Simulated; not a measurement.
# A thicker film of CaSe (110) from two thinner ones

In a field along its normal an insulating film takes a dipole p. Written as a length, p/(ε₀AE), it should grow by 1 − 1/ε for each ångström added.

How it was computed: unnamed code, plane waves with PAW datasets (the program's set soft_2), PBEsol; rocksalt films relaxed at a bulk in-plane lattice constant near the measured one, then held in weak fields of both signs with a dipole correction (A is the cell's area, E the outer field).

| run | distance between the outer atoms (Å) | p/(ε₀AE) (Å) |
| --- | --- | --- |
| 5 units | 8.310 | 9.519 |
| 8 units | 14.511 | 14.627 |
| 12 units | 22.761 | ? |

Q: Estimate the withheld value from the rows shown.

Two rows fix a line: slope = (14.627 − 9.519) / (14.511 − 8.310) = 0.8237, intercept 2.6742. That slope means ε = 1/(1 − 0.8237) = 5.67. At 22.761 it gives 0.8237 × 22.761 + 2.6742 = 21.422 Å, beyond the rows fitted. Rounding of the rows alone allows about ±0.003 Å there; two rows can't show whether the line holds.

The run itself gives 21.458 Å: a miss of +0.036 Å, or 0.2 % of the value. The length is met to within 1 %, though ε is more sensitive than the length: the two thickest films give ε = 5.81.

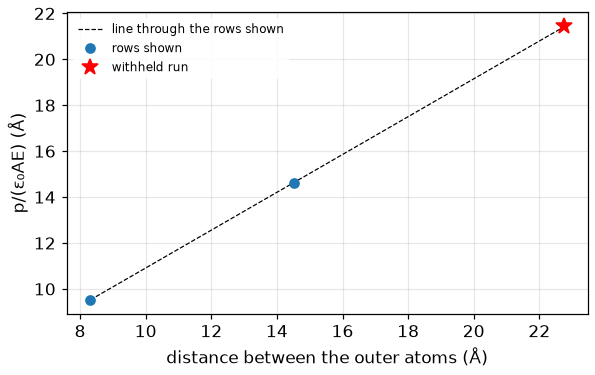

The fit and the withheld run.

Caveats: This is the electronic response alone. A unit is one step of the cut along the normal (a plane, a pair of planes or a cell), and the layers relax along it, away from their bulk spacing where the functional's lattice constant differs from the one held.

Measured cost of this study's runs, whether or not they are used above (PBEsol, CaSe, k-mesh 6×6×1, cutoff 420 eV), all on 4 threads of Arm Neoverse V1, shared host:

| run | atoms | runs | wall time |
| --- | --- | --- | --- |
| relaxation of atoms | 10 | 3 | 88 to 97 s each |
| SCF | 10 | 3 | 37 to 42 s each |
| relaxation of atoms | 16 | 1 | 5.8 min |
| SCF | 16 | 3 | 95 s to 1.7 min each |
| relaxation of atoms | 24 | 3 | 8.5 to 9.8 min each |
| SCF and DOS | 24 | 1 | 3.5 min |
| SCF | 24 | 2 | 3.9 to 4.4 min each |
